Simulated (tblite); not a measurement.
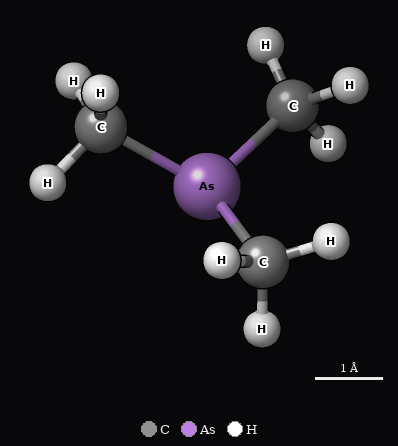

Fig. 1: The input geometry (ball-and-stick view, seen at a tilt).

C3H9As: geometry relaxation

- system: C3H9As (trimethyl arsine), SMILES C[As](C)C
- method: GFN2-xTB geometry optimisation, gas phase (tblite 0.8.0)

## The input
```
{"job": {"xc": "GFN2-xTB", "basis": "xTB", "kind": "relax"}, "charge": 0, "multiplicity": 1}
C     -0.310300     1.826200    -0.456500
As    -0.012100    -0.042100    -0.692300
C     -1.407200    -1.236500    -0.062800
C      1.768700    -0.596000    -0.070800
H      0.504900     2.473700    -0.722500
H     -1.188100     2.097300    -1.174600
H     -0.667800     2.168700     0.531600
H     -1.746800    -1.772600    -0.966100
H     -2.238300    -0.620600     0.354000
H     -1.041500    -1.945700     0.690600
H      2.495100     0.184500     0.017100
H      1.725900    -1.127900     0.977300
H      2.099900    -1.407200    -0.713300
```

The first line tells a small driver script what to run in tblite; the rest is the geometry in Å.

Run as:
```bash
OMP_NUM_THREADS=1 python <driver script> task.json out
```

## What the program printed
```
step      E/eV     max force
  0    -362.11717    4.324
  1    -362.62111    2.851
  2    -362.82471    1.231
  3    -362.90369    0.733
  4    -362.95829    0.469
  5    -362.98128    0.511
  6    -363.03021    0.709
  7    -363.07958    0.715
  8    -363.15540    0.910
  9    -363.23999    0.800
 10    -363.31809    0.519
 11    -363.35613    0.388
 12    -363.37562    0.380
 13    -363.39071    0.271
 14    -363.40046    0.243
 15    -363.40883    0.206
 16    -363.41599    0.205
 17    -363.42112    0.170
 18    -363.42388    0.137
 19    -363.42555    0.117
 20    -363.42723    0.099
 21    -363.42881    0.074
 22    -363.42982    0.077
 23    -363.43049    0.085
 24    -363.43134    0.086
 25    -363.43298    0.130
 26    -363.43581    0.180
 27    -363.43964    0.220
 28    -363.44363    0.203
 29    -363.44662    0.120
 30    -363.44819    0.085
 31    -363.44924    0.078
 32    -363.45021    0.094
 33    -363.45109    0.086
 34    -363.45190    0.074
 35    -363.45270    0.072
 36    -363.45357    0.077
 37    -363.45457    0.085
 38    -363.45570    0.085
 39    -363.45692    0.092
 40    -363.45802    0.085
 41    -363.45921    0.103
 42    -363.46094    0.137
 43    -363.46427    0.194
 44    -363.46808    0.202
 45    -363.47106    0.154
 46    -363.47185    0.187
 47    -363.47360    0.074
 48    -363.47404    0.055
 49    -363.47491    0.060
 50    -363.47525    0.060
 51    -363.47563    0.042
 52    -363.47588    0.039
 53    -363.47613    0.034
 54    -363.47630    0.027
 55    -363.47642    0.026
 56    -363.47650    0.021
 57    -363.47660    0.027
 58    -363.47674    0.038
 59    -363.47697    0.053
 60    -363.47739    0.075
 61    -363.47811    0.105
 62    -363.47922    0.131
 63    -363.48057    0.148
 64    -363.48193    0.116
 65    -363.48299    0.082
 66    -363.48416    0.119
 67    -363.48475    0.187
 68    -363.48713    0.228
 69    -363.48894    0.203
 70    -363.49205    0.124
 71    -363.49335    0.121
 72    -363.49434    0.089
 73    -363.49522    0.087
 74    -363.49638    0.072
 75    -363.49777    0.089
 76    -363.49847    0.087
 77    -363.49931    0.088
 78    -363.50020    0.119
 79    -363.50313    0.193
 80    -363.50612    0.149
 81    -363.50984    0.108
 82    -363.51303    0.105
 83    -363.51303    0.261
 84    -363.51541    0.154
 85    -363.51673    0.092
 86    -363.51739    0.082
 87    -363.51841    0.068
 88    -363.51920    0.064
 89    -363.51974    0.058
 90    -363.52029    0.045
 91    -363.52093    0.043
 92    -363.52148    0.042
 93    -363.52182    0.041
 94    -363.52203    0.039
 95    -363.52219    0.023
 96    -363.52229    0.019
 97    -363.52233    0.018
 98    -363.52239    0.021
 99    -363.52248    0.027
100    -363.52265    0.032
101    -363.52287    0.030
102    -363.52311    0.035
103    -363.52335    0.042
104    -363.52364    0.048
105    -363.52398    0.054
106    -363.52434    0.051
107    -363.52470    0.046
108    -363.52513    0.050
109    -363.52569    0.055
110    -363.52621    0.041
111    -363.52635    0.071
112    -363.52667    0.048
113    -363.52676    0.040
114    -363.52689    0.036
115    -363.52699    0.031
116    -363.52710    0.032
117    -363.52717    0.028
118    -363.52733    0.032
119    -363.52755    0.037
120    -363.52775    0.027
121    -363.52787    0.027
122    -363.52796    0.023
123    -363.52805    0.029
124    -363.52813    0.024
125    -363.52817    0.014
126    -363.52820    0.010
127    -363.52822    0.009
128    -363.52823    0.007
129    -363.52823    0.006
130    -363.52823    0.005
131    -363.52824    0.003
```

## Trajectory as extended XYZ (Å, eV, eV/Å), 12 frames, from step=0 to step=131
```
13
Properties=species:S:1:pos:R:3:forces:R:3 step=0 energy=-362.11717
C    -0.3103    1.8262   -0.4565   -2.4020   1.4960   0.8750
As   -0.0121   -0.0421   -0.6923    1.1630  -0.8010  -4.0870
C    -1.4072   -1.2365   -0.0628   -0.6080   0.3530   1.1820
C     1.7687   -0.5960   -0.0708   -0.6190  -1.5820   3.0610
H     0.5049    2.4737   -0.7225    0.5080  -0.1080  -0.2370
H    -1.1881    2.0973   -1.1746    1.2770  -0.4570   0.9490
H    -0.6678    2.1687    0.5316    0.1410  -0.0910  -0.0740
H    -1.7468   -1.7726   -0.9661   -0.0070   0.1290   0.5680
H    -2.2383   -0.6206    0.3540    0.3860  -0.6800  -0.2140
H    -1.0415   -1.9457    0.6906   -0.2960   0.1460  -0.1630
H     2.4951    0.1845    0.0171    0.2640   0.3730  -0.2030
H     1.7259   -1.1279    0.9773    0.0690   1.0010  -1.3400
H     2.0999   -1.4072   -0.7133    0.1250   0.2220  -0.3160
13
Properties=species:S:1:pos:R:3:forces:R:3 step=11 energy=-363.35613
C    -0.3496    1.7009   -0.4555    0.2290  -0.1430   0.1080
As    0.0493   -0.1128   -1.1735   -0.0210  -0.1170  -0.2150
C    -1.3173   -1.1370   -0.1656    0.0830   0.1150   0.3610
C     1.6407   -0.6214   -0.0729   -0.0430   0.3400  -0.0580
H     0.5202    2.3204   -0.6460    0.1700   0.1430   0.0090
H    -1.1809    2.1577   -0.9845   -0.1350  -0.1330  -0.1090
H    -0.5675    1.7377    0.6092    0.0350  -0.1770   0.0690
H    -1.8863   -1.8458   -0.7637    0.1340   0.0390  -0.0600
H    -2.0131   -0.4649    0.3239   -0.2000   0.1900  -0.1250
H    -0.8125   -1.6617    0.6387    0.0260  -0.3020  -0.0070
H     2.2982    0.2382    0.0022    0.1160   0.2130  -0.0690
H     1.3722   -0.8947    0.9436   -0.0730  -0.1730  -0.0060
H     2.2290   -1.4148   -0.5443   -0.3210   0.0050   0.1030
13
Properties=species:S:1:pos:R:3:forces:R:3 step=23 energy=-363.43049
C    -0.3073    1.6599   -0.4591   -0.0150  -0.0150   0.0210
As    0.0509   -0.1323   -1.2159   -0.0310   0.0120   0.0050
C    -1.3000   -1.1181   -0.1430   -0.0280  -0.0120  -0.0060
C     1.6128   -0.5618   -0.0822    0.0210   0.0000   0.0030
H     0.5439    2.3206   -0.6233   -0.0360  -0.0280  -0.0190
H    -1.1762    2.0947   -0.9542    0.0200   0.0150   0.0490
H    -0.5057    1.6002    0.6102    0.0310   0.0100  -0.0070
H    -1.8533   -1.8202   -0.7658   -0.0040   0.0110   0.0190
H    -2.0094   -0.4229    0.3017   -0.0240  -0.0050  -0.0470
H    -0.8210   -1.6784    0.6581   -0.0140  -0.0060  -0.0420
H     2.2895    0.2884   -0.0241    0.0210  -0.0010  -0.0520
H     1.3016   -0.8278    0.9266    0.0400   0.0260  -0.0070
H     2.1565   -1.4004   -0.5173    0.0170  -0.0070   0.0830
13
Properties=species:S:1:pos:R:3:forces:R:3 step=35 energy=-363.45270
C    -0.2869    1.6264   -0.4269   -0.0330   0.0050   0.0580
As    0.0505   -0.1502   -1.2166   -0.0050  -0.0320   0.0020
C    -1.3368   -1.1308   -0.1813   -0.0020  -0.0050   0.0180
C     1.6270   -0.5280   -0.0791   -0.0140  -0.0210   0.0070
H     0.5442    2.2926   -0.6574   -0.0670   0.0260  -0.0070
H    -1.2037    2.0583   -0.8256    0.0280   0.0220  -0.0360
H    -0.3877    1.5512    0.6552    0.0410   0.0030   0.0090
H    -1.8756   -1.8334   -0.8155    0.0330  -0.0080  -0.0360
H    -2.0631   -0.4266    0.2214    0.0270  -0.0070   0.0020
H    -0.8985   -1.6931    0.6410    0.0290   0.0380  -0.0050
H     2.3272    0.3016   -0.1770    0.0110  -0.0430   0.0140
H     1.3471   -0.6297    0.9695    0.0020   0.0290  -0.0460
H     2.1386   -1.4363   -0.3960   -0.0510  -0.0070   0.0200
13
Properties=species:S:1:pos:R:3:forces:R:3 step=47 energy=-363.47360
C    -0.3020    1.6610   -0.3887    0.0280  -0.0370  -0.0530
As    0.0613   -0.0930   -1.2226    0.0050  -0.0560  -0.0030
C    -1.2965   -1.1343   -0.2151    0.0150   0.0000  -0.0240
C     1.6077   -0.5458   -0.0782   -0.0410   0.0570   0.0240
H     0.4594    2.3778   -0.6936   -0.0020   0.0130   0.0260
H    -1.2678    2.0318   -0.7291   -0.0080   0.0230   0.0510
H    -0.3034    1.5882    0.6976   -0.0300   0.0050  -0.0090
H    -1.7661   -1.8754   -0.8598   -0.0100  -0.0210  -0.0060
H    -2.0739   -0.4730    0.1586   -0.0360   0.0210   0.0010
H    -0.8453   -1.6557    0.6260    0.0120   0.0180   0.0100
H     2.4278    0.1405   -0.2858    0.0210  -0.0390   0.0180
H     1.3304   -0.4589    0.9725    0.0550   0.0010  -0.0270
H     1.9507   -1.5613   -0.2703   -0.0080   0.0150  -0.0070
13
Properties=species:S:1:pos:R:3:forces:R:3 step=59 energy=-363.47697
C    -0.3067    1.6626   -0.3793    0.0080  -0.0220   0.0070
As    0.0625   -0.0845   -1.2264    0.0420   0.0030   0.0010
C    -1.2947   -1.1345   -0.2319   -0.0200  -0.0020   0.0210
C     1.6064   -0.5398   -0.0782    0.0440  -0.0260  -0.0150
H     0.4386    2.3936   -0.6928   -0.0290  -0.0080   0.0200
H    -1.2890    2.0263   -0.6801    0.0300   0.0060   0.0030
H    -0.2786    1.5759    0.7061   -0.0190   0.0150  -0.0100
H    -1.7373   -1.8988   -0.8699    0.0160  -0.0030   0.0030
H    -2.0943   -0.4838    0.1153   -0.0170   0.0110  -0.0170
H    -0.8491   -1.6275    0.6292    0.0060   0.0060   0.0130
H     2.4663    0.0801   -0.3303   -0.0190   0.0070  -0.0230
H     1.3662   -0.3860    0.9726   -0.0230   0.0010   0.0030
H     1.8920   -1.5816   -0.2226   -0.0180   0.0130  -0.0060
13
Properties=species:S:1:pos:R:3:forces:R:3 step=71 energy=-363.49335
C    -0.3361    1.6476   -0.3150   -0.0210  -0.0100  -0.0050
As    0.0750   -0.0522   -1.2307    0.0010  -0.0120   0.0090
C    -1.2842   -1.0896   -0.2341    0.0190   0.0170  -0.1050
C     1.6398   -0.5671   -0.1375    0.0600  -0.0580   0.0870
H     0.4237    2.4016   -0.5085    0.0220  -0.0010   0.0130
H    -1.2895    2.0211   -0.6869    0.0010   0.0610  -0.0150
H    -0.4281    1.4940    0.7590    0.0620   0.0090   0.0130
H    -1.5344   -2.0136   -0.7502    0.0470  -0.0850   0.0140
H    -2.1925   -0.4967   -0.1644   -0.0690   0.0090   0.0280
H    -0.9349   -1.3252    0.7671   -0.0040  -0.0090   0.0560
H     2.5434   -0.0730   -0.4951   -0.0470   0.0160  -0.0150
H     1.4951   -0.3004    0.9107   -0.0330  -0.0200  -0.0670
H     1.8051   -1.6447   -0.2027   -0.0370   0.0820  -0.0130
13
Properties=species:S:1:pos:R:3:forces:R:3 step=83 energy=-363.51303
C    -0.3215    1.6842   -0.2638    0.0130   0.0030  -0.0170
As    0.0305   -0.0088   -1.2276   -0.0670  -0.0090   0.0230
C    -1.2844   -1.1075   -0.2379   -0.0680  -0.0930  -0.0100
C     1.6079   -0.5764   -0.1800   -0.0550   0.0750   0.0040
H     0.4917    2.3926   -0.4240    0.0080  -0.0650   0.0290
H    -1.2347    2.1499   -0.6359    0.0000  -0.0610   0.0230
H    -0.4308    1.5006    0.8052    0.0210   0.0300  -0.0410
H    -1.2480   -2.1465   -0.5895   -0.0090   0.2360   0.1110
H    -2.2969   -0.7282   -0.4099    0.1690  -0.0770   0.0570
H    -1.0698   -1.0884    0.8348   -0.0740  -0.0100  -0.1700
H     2.5139   -0.1633   -0.6169    0.0680   0.0560   0.0340
H     1.5289   -0.2470    0.8557    0.0070  -0.0130  -0.0350
H     1.6956   -1.6594   -0.1986   -0.0120  -0.0720  -0.0090
13
Properties=species:S:1:pos:R:3:forces:R:3 step=95 energy=-363.52219
C    -0.3060    1.6744   -0.2759   -0.0010  -0.0040  -0.0060
As    0.0022   -0.0258   -1.2355    0.0090   0.0090   0.0190
C    -1.2947   -1.1083   -0.2128   -0.0170   0.0070   0.0000
C     1.5945   -0.5694   -0.2005    0.0060  -0.0060  -0.0100
H     0.5623    2.3220   -0.3885   -0.0110   0.0140  -0.0070
H    -1.1710    2.1955   -0.6846    0.0000  -0.0090   0.0050
H    -0.4761    1.4978    0.7853    0.0180  -0.0090  -0.0080
H    -1.2275   -2.1550   -0.5070    0.0000   0.0000   0.0040
H    -2.3107   -0.7679   -0.4081    0.0040  -0.0020  -0.0110
H    -1.1010   -1.0327    0.8559    0.0010   0.0020   0.0050
H     2.4772   -0.0345   -0.5482   -0.0010   0.0140  -0.0040
H     1.4554   -0.3586    0.8586   -0.0070  -0.0170   0.0070
H     1.7780   -1.6355   -0.3269   -0.0020   0.0010   0.0050
13
Properties=species:S:1:pos:R:3:forces:R:3 step=107 energy=-363.52470
C    -0.2932    1.6758   -0.2850   -0.0130  -0.0080   0.0080
As    0.0083   -0.0334   -1.2302    0.0010   0.0030  -0.0260
C    -1.3058   -1.1060   -0.2145    0.0210   0.0250  -0.0030
C     1.5947   -0.5780   -0.1893    0.0210   0.0120   0.0180
H     0.5363    2.3614   -0.4552    0.0030  -0.0380  -0.0250
H    -1.2006    2.1535   -0.6522   -0.0140  -0.0050   0.0230
H    -0.3919    1.5097    0.7867   -0.0090   0.0050   0.0040
H    -1.2472   -2.1522   -0.5146   -0.0060   0.0270   0.0170
H    -2.3178   -0.7533   -0.4098    0.0150  -0.0070  -0.0180
H    -1.1129   -1.0367    0.8548   -0.0040  -0.0040   0.0060
H     2.4617    0.0049   -0.4988    0.0020  -0.0060   0.0010
H     1.4292   -0.4126    0.8752    0.0070  -0.0380  -0.0210
H     1.8216   -1.6311   -0.3554   -0.0250   0.0350   0.0160
13
Properties=species:S:1:pos:R:3:forces:R:3 step=119 energy=-363.52755
C    -0.2862    1.6718   -0.2869    0.0150   0.0070  -0.0110
As    0.0143   -0.0342   -1.2320   -0.0250  -0.0150  -0.0220
C    -1.3091   -1.0926   -0.2159    0.0050   0.0180  -0.0210
C     1.5927   -0.5850   -0.1840   -0.0080  -0.0090  -0.0020
H     0.5005    2.3799   -0.5439   -0.0030   0.0140   0.0130
H    -1.2397    2.1079   -0.5810   -0.0050  -0.0050   0.0100
H    -0.2841    1.5219    0.7915   -0.0090   0.0080   0.0020
H    -1.2283   -2.1474   -0.4759    0.0020   0.0060   0.0210
H    -2.3184   -0.7629   -0.4588   -0.0010  -0.0040  -0.0030
H    -1.1533   -0.9796    0.8559   -0.0010  -0.0110  -0.0040
H     2.4496    0.0393   -0.4317    0.0050   0.0070  -0.0020
H     1.3919   -0.4993    0.8822    0.0120   0.0070   0.0250
H     1.8525   -1.6180   -0.4079    0.0110  -0.0230  -0.0040
13
Properties=species:S:1:pos:R:3:forces:R:3 step=131 energy=-363.52824
C    -0.2848    1.6746   -0.2792    0.0000  -0.0020  -0.0010
As    0.0147   -0.0285   -1.2326    0.0020  -0.0020   0.0000
C    -1.3100   -1.0865   -0.2202   -0.0030   0.0010   0.0010
C     1.5934   -0.5922   -0.1890    0.0010   0.0010   0.0020
H     0.4893    2.3946   -0.5411   -0.0010   0.0000   0.0000
H    -1.2480    2.0994   -0.5588    0.0010   0.0000   0.0000
H    -0.2698    1.5221    0.7989   -0.0010  -0.0010   0.0000
H    -1.1973   -2.1466   -0.4431    0.0020   0.0010  -0.0010
H    -2.3206   -0.7900   -0.4979   -0.0020   0.0000   0.0000
H    -1.1851   -0.9397    0.8516    0.0020   0.0010   0.0000
H     2.4549    0.0227   -0.4461    0.0000  -0.0010   0.0000
H     1.4038   -0.4987    0.8793    0.0000   0.0000  -0.0010
H     1.8421   -1.6292   -0.4102   -0.0010   0.0010  -0.0010
```

## Results in brief

| quantity | value |
| --- | --- |
| outcome | converged |
| total energy | −363.5282 eV |
| hardware | 1 CPU thread, shared host |
| peak memory | 0.18 GiB |

Timing: the GFN2-xTB geometry optimisation behind this (13 atoms in its input) took 0.42 s of wall time on one thread of Arm Neoverse V2. The machine was shared, so the time is rough.
